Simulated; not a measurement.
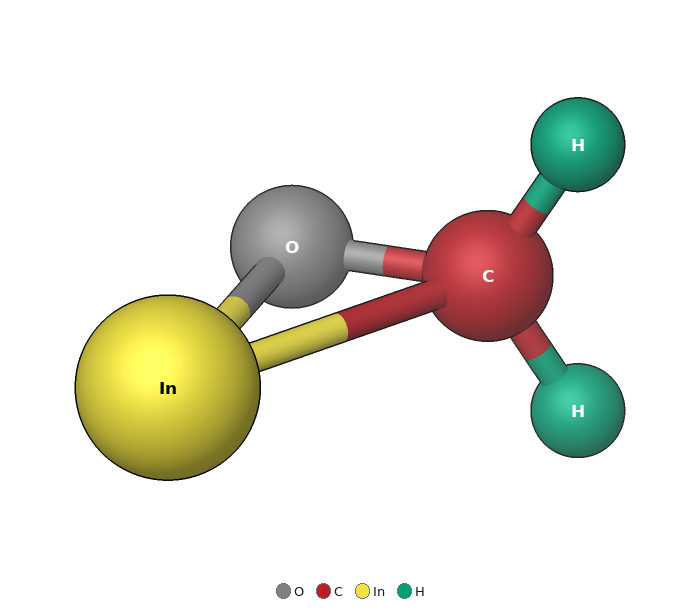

The species is neutral and a spin doublet. Computed geometry: PBE0-D4/def2-TZVP optimisation. No frequency run is at hand to confirm it as a minimum. Level of theory: UKS PBE0-D4/def2-TZVP, core potentials on In.

Predict the main results.

The species is CH2InO.
- dipole moment: 2.00 D
- ⟨S²⟩ of the determinant: 0.755

The PBE0-D4/def2-TZVP run behind this (5 atoms in its input) took 38 s on 2 threads of Arm Neoverse V1. The host was shared, so the time is rough. The program was a development build.
